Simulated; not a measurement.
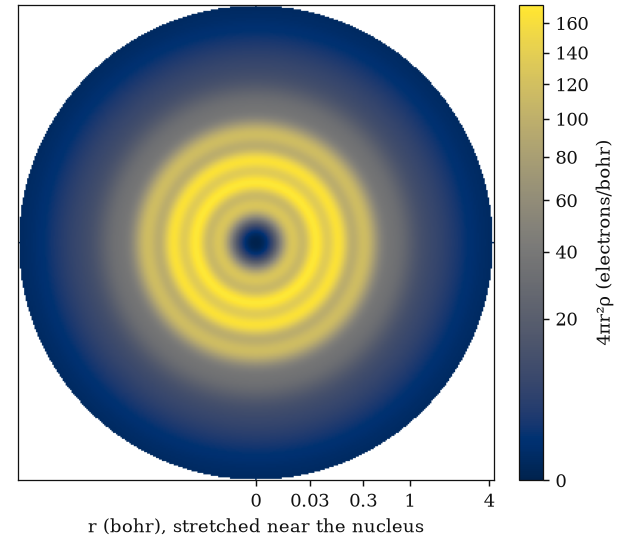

**Figure 1.** The radial density 4πr²ρ as a disc about the nucleus, with the radius drawn as r to the power 0.3. There are 4 maxima, at r = 0.00915, 0.0443, 0.123 and 0.309 bohr, parted by minima at 0.0182, 0.0787 and 0.221 bohr, inside which lie 1.8, 10.9 and 30.2 electrons. The configuration has 7 principal shells, so not every shell has a maximum of its own.

**Run report: Ac²⁺, atomic calculation**

The actinium ion Ac²⁺ in the configuration [Rn] 7s1. Computed at this level: scalar-relativistic Kohn-Sham, Slater X-alpha with alpha = 0.61, spin-unpolarised, spherical densities, finite nucleus (the in-house radial solver).

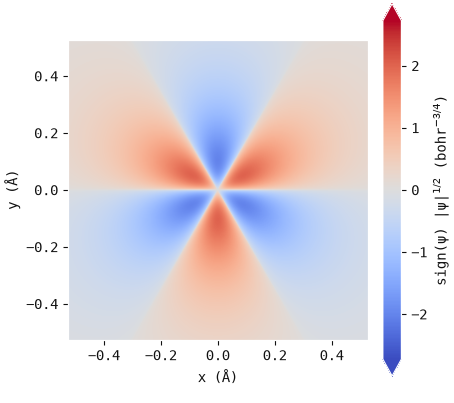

**Figure 2.** One occupied orbital is shown. In the xy plane through the nucleus, the colour gives the signed square root of ψ. (1 bohr = 0.529 Å.) The radial function comes from the spherical calculation and is multiplied by a real spherical harmonic; the overall sign is chosen so that the largest lobe of P(r) is positive; at the scalar-relativistic level it is the large component. It is 4f(y(3x²−y²)). It has three nodal planes that hold the z axis and no radial node. The maximum of P² lies at 0.302 bohr, ⟨r⟩ = 0.380 bohr, 90 % of the charge lies within 0.592 bohr, and the eigenvalue is −308.9 eV, with 14 electrons in the shell.

Input and output of the run follow.

### Input
```
Z 89
configuration [Rn] 7s1
relativity scalar-relativistic
functional xalpha 0.61
spin unpolarised
nucleus finite rms 5.6697 fm
c 137.035999084
```

Energies in input and log are in hartree, lengths in bohr (the nuclear radius in fm).

### The program's output
```
1s      1   2.0000       -3926.11878776
2s      1   2.0000        -724.77925347
2p      1   6.0000        -609.23758813
3s      1   2.0000        -180.88873947
3p      1   6.0000        -148.52693666
3d      1  10.0000        -118.84907142
4s      1   2.0000         -45.14282895
4p      1   6.0000         -34.55799095
4d      1  10.0000         -23.38199962
4f      1  14.0000         -11.35223008
5s      1   2.0000         -10.01032164
5p      1   6.0000          -6.80895925
5d      1  10.0000          -3.33652778
6s      1   2.0000          -1.91796681
6p      1   6.0000          -1.16516263
7s      1   1.0000          -0.50073025
Etot -25632.408013315224
Ekin 29721.661684871982
Encl -64534.86166208859
Eh 9566.310695668692
Exc -385.51873176731186
err 1.7002396719222097e-08
it 14
```

### Key numbers

| quantity | value |
| --- | --- |
| outcome | converged |
| total energy | −25632.4080 hartree |
| kinetic energy | 29721.6617 hartree |
| electron–nucleus energy | −64534.8617 hartree |
| Hartree energy | 9566.3107 hartree |
| exchange–correlation energy | −385.518732 hartree |
| radius at density 0.001 e/bohr³ | 4.57 bohr |
| SCF iterations | 14 |
| hardware | 1 CPU thread, shared host |

The run behind this took 0.2 s of wall time on one thread (processor not recorded).
